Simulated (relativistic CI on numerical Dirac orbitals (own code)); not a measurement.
```
atom Co  Z=27  charge=4  electrons=23
nucleus A=59  rms_radius_fm=3.7875
hamiltonian dirac-coulomb  breit=on  qed=on  c_scale=1
orbitals kli  potential=per-configuration
slater_scale 0.9
correlation none
mixing on
configurations
  [Ar] 3d5
  [He] 2s2 2p5 3s2 3p6 3d6
end
absorption L2,3 T=80 lorentz=0.4 gauss=0.3
crystal_field D3d 10Dq=35400 Dsigma=-690 Dtau=-140
```

Multiplet model: relativistic Dirac–Coulomb–Breit theory, one configuration a step, Slater integrals scaled by 0.9, 80 K, Voigt broadening (Lorentzian 0.4 eV, Gaussian 0.3 eV full widths), computed with a radial Dirac CI code. Dichroism is for the ground state at zero temperature, magnetised by an exchange field of 10 meV on Sz (linear: z less the mean of x and y).

The L₂,₃ X-ray absorption spectrum that results, with the strongest transitions as sticks:

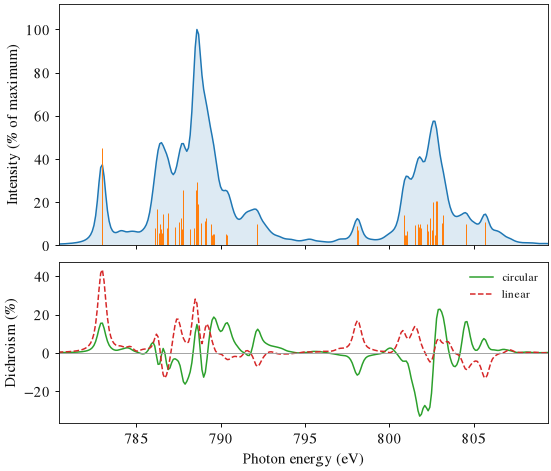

The main maxima lie at 783.0 eV (37), 786.5 eV (48), 787.8 eV (47), 788.6 eV (100), 792.0 eV (17), 798.1 eV (12), 801.0 eV (32), 801.8 eV (41), 802.6 eV (58), 804.5 eV (15) and 805.7 eV (14), heights in % of the largest; the centroid is at 793.3 eV. The lower edge holds 0.64 of the intensity (branching ratio, edges parted at 796 eV, split at the minimum of the curve and uncertain by about 0.02), and the core spin-orbit splitting of the orbitals is 15.3 eV. The ground state has S = 0.51. The circular dichroism (Δm = −1 less Δm = +1) is largest at 801.8 eV, −33 % of the isotropic maximum; its integrals over the lower and upper edge are 0.024 and −0.015 of the sum over the three polarisations. The magnetised ground state has ⟨Lz⟩ = 0.08 and ⟨Sz⟩ = −0.44.

Note: free-ion energies, so absolute edge positions are off by a few eV from solids.
